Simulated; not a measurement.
Run report: CH₅BO₂, frequency calculation

The run: frequency calculation of CH₅BO₂. Method and program: B3LYP/6-31G*, RKS.

The geometry was optimised with B3LYP/6-31G*. Figures and captions count atoms from 1; the log counts them from 0 in places.

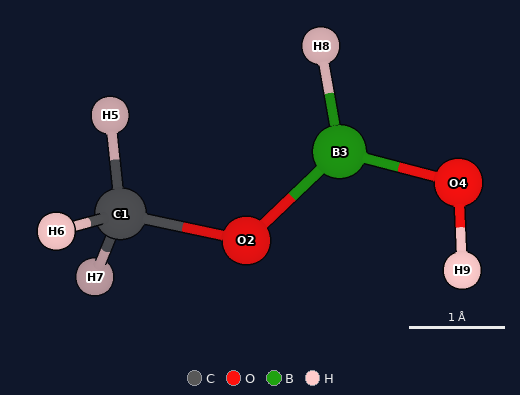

Fig. 1: The input geometry (ball-and-stick view, seen at a tilt; atoms are numbered from 1 in the order of the input). Bond lengths as drawn: B–H 1.20 Å, B–O 1.36 Å, C–H 1.10 Å, C–O 1.42 Å and H–O 0.97 Å.

Input file:
```yaml
basis:
  gaussian:
    orbitals: "6-31G*"
crystal:
  periodic: [false, false, false]
  atoms:
    - symbol: C
      position_ang: [0.282463, 0.806902, -1.063978]
    - symbol: O
      position_ang: [-0.117138, 0.449250, 0.251388]
    - symbol: B
      position_ang: [-0.133694, -0.844335, 0.676068]
    - symbol: O
      position_ang: [-0.525764, -1.127993, 1.948713]
    - symbol: H
      position_ang: [0.567116, -0.071886, -1.653832]
    - symbol: H
      position_ang: [1.135700, 1.491280, -1.005957]
    - symbol: H
      position_ang: [-0.545797, 1.320888, -1.563614]
    - symbol: H
      position_ang: [0.186351, -1.754328, -0.032537]
    - symbol: H
      position_ang: [-0.760737, -0.316278, 2.426549]
hamiltonian:
  xc: {name: B3LYP}
phonons:
  temperatures: {t_min: 298.15, t_max: 298.15, t_step: 1}
```

Command:
```bash
dft run molecule.yaml --threads 1 --pin off --max-ram 3480MiB --events-out events.jsonl --progress --plain --runs-dir runs
```

Output:
```
Functional definition: B3LYP
  name "B3LYP"
  parameter a0 = 0.2
  parameter ax = 0.72
  parameter ac = 0.81
  exchange = (1 - a0 - ax)*slater_x + ax*b88_x + a0*exact_x
  correlation = (1 - ac)*vwn_rpa_c + ac*lyp_c
776 factors; integrals over basis functions are off by at most 3.5e-4 eV
mean field evaluation 1: about -5885.3290 eV, gradient 5.8e1 eV
mean field evaluation 2: about -5879.3780 eV, gradient 8.2e1 eV
mean field evaluation 4: about -5891.2473 eV, gradient 2.1e0 eV
mean field evaluation 8: about -5891.2543 eV, gradient 3.2e-2 eV
mean field -5891.25427353 eV, -216.4996013165 hartree, gradient 3.4e-5 eV, S^2 0.000000; 0 other end points of the search recorded, 0 dependent functions left out
the calculation of the forces begins
reference -5891.25445473 eV, -216.4996079755 hartree; 16, 16 occupied and 54, 54 virtual orbitals, 776 factors
these checks for a lower state are left out or cut short: stability, starts, cluster_reference, orbital_swaps, neighbouring_geometries, increment
776 factors; integrals over basis functions are off by at most 3.5e-4 eV
mean field evaluation 16: about -5891.2540 eV, gradient 1.3e-1 eV
mean field -5891.25409442 eV, -216.4995947346 hartree, gradient 2.4e-6 eV, S^2 0.000000; 0 other end points of the search recorded, 0 dependent functions left out
[... from here on the field's lines of each further geometry are left out, up to the last ...]
the calculation of the forces begins
reference -5891.25440407 eV, -216.4996061138 hartree; 16, 16 occupied and 54, 54 virtual orbitals, 776 factors
these checks for a lower state are left out or cut short: stability, starts, cluster_reference, orbital_swaps, neighbouring_geometries, increment
776 factors; integrals over basis functions are off by at most 3.5e-4 eV
mean field -5891.25422676 eV, -216.4995995977 hartree, gradient 1.1e-6 eV, S^2 0.000000; 0 other end points of the search recorded, 0 dependent functions left out
the calculation of the forces begins
reference -5891.25440791 eV, -216.4996062551 hartree; 16, 16 occupied and 54, 54 virtual orbitals, 776 factors
Total energy: -5891.25445473 eV, -216.4996079755 hartree
Atom 0 at     0.282463     0.806902    -1.063978 Å, force    -0.000996    -0.000011     0.001051 eV/Å
Atom 1 at    -0.117138     0.449250     0.251388 Å, force     0.000734    -0.000081    -0.000437 eV/Å
Atom 2 at    -0.133694    -0.844335     0.676068 Å, force    -0.000428     0.000339     0.000487 eV/Å
Atom 3 at    -0.525764    -1.127993     1.948713 Å, force    -0.000501     0.000018    -0.000620 eV/Å
Atom 4 at     0.567116    -0.071886    -1.653832 Å, force    -0.000296    -0.000249    -0.000289 eV/Å
Atom 5 at     1.135700     1.491280    -1.005957 Å, force     0.000222    -0.000062     0.000126 eV/Å
Atom 6 at    -0.545797     1.320888    -1.563614 Å, force     0.000085     0.000222    -0.000049 eV/Å
Atom 7 at     0.186351    -1.754328    -0.032537 Å, force     0.000678    -0.000194     0.000514 eV/Å
Atom 8 at    -0.760737    -0.316278     2.426549 Å, force     0.000501     0.000017    -0.000783 eV/Å
Dipole moment:     0.032412     0.344303    -0.197906 e Å
Vibrations: 112.58 173.87 286.87 496.93 632.68 926.63 935.82 1072.17 1158.08 1192.55 1201.86 1287.57 1440.59 1524.77 1528.56 1541.90 2661.28 3043.40 3116.99 3117.53 3746.21 cm⁻¹, zero-point energy 1.934082 eV
```

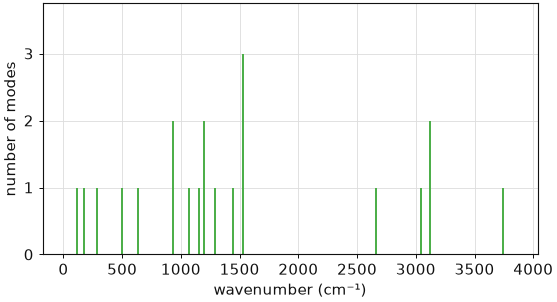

Fig. 2: Harmonic vibrational wavenumbers from the force constants; neighbouring modes closer than 17 cm⁻¹ are counted in one stick. 21 modes from 113 to 3746 cm⁻¹, none imaginary.

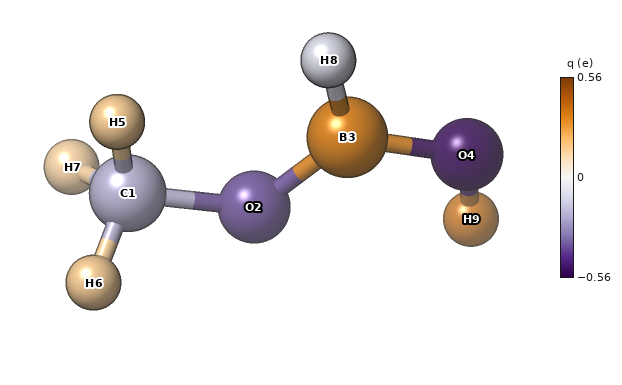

Fig. 3: Mulliken charges, as the colour of each atom (ball-and-stick view, seen at a tilt; atoms are numbered from 1 in the order of the input; Mulliken charges depend strongly on the basis). By element: C −0.20, O −0.54 to −0.40, B +0.35 and H −0.07 to +0.40 e.

Key numbers:

```csv
quantity,value
outcome,converged
total energy,−216.499608 hartree
basis functions,70
largest force,0.001 eV/Å
zero-point energy,0.071076 hartree
dipole moment,1.91 D
"wavenumbers, lowest and highest",113 and 3746 cm⁻¹
hardware,"1 thread of Arm Neoverse V2, 24 GiB of memory available, shared host"
wall time,71 s
peak memory,0.12 GiB
```
